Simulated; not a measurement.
# States layer by layer in K/Nb(110)

The density of states of K/Nb(110), projected onto the atoms of each layer (PBE-D3(BJ), 6 × 6 k-points in the plane). Symbols along the top name the layers, the dashed line is the Fermi level. The brightest or darkest 1 % of values share one colour.

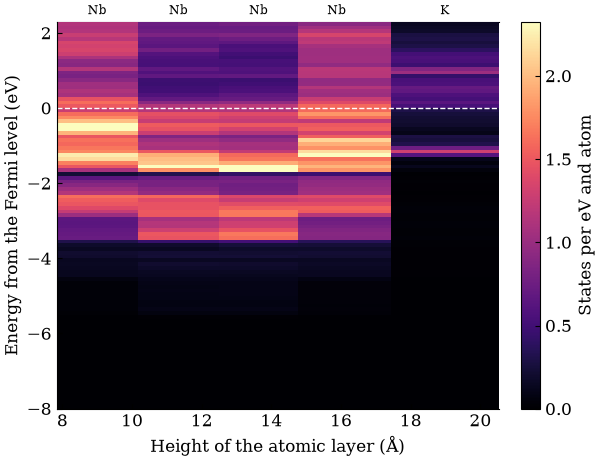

The filled K states in this window gather around −0.9 eV: 84 % of them lie within 0.75 eV of it. Within 1 eV of the Fermi level the Nb layer at 9.0 Å has the most states, 1.50 per eV and atom, and the K layer at 19.0 Å (one atom a cell, where full layers have four) the fewest, 0.42. There is one K atom to 30.8 Å² of surface. K sits on the upper face alone, on top of metal atoms; whether it would rather sit elsewhere isn't told here. The lower face is bare. Only some of the empty bands were computed, so the map stops below the last of them and may lack states near its top.

The run (relaxation of atoms and DOS, PBE-D3(BJ), KNb16, 17 atoms, k-mesh 6×6×1, cutoff 420 eV) took 5.1 min on 4 threads of Arm Neoverse V2, shared host.
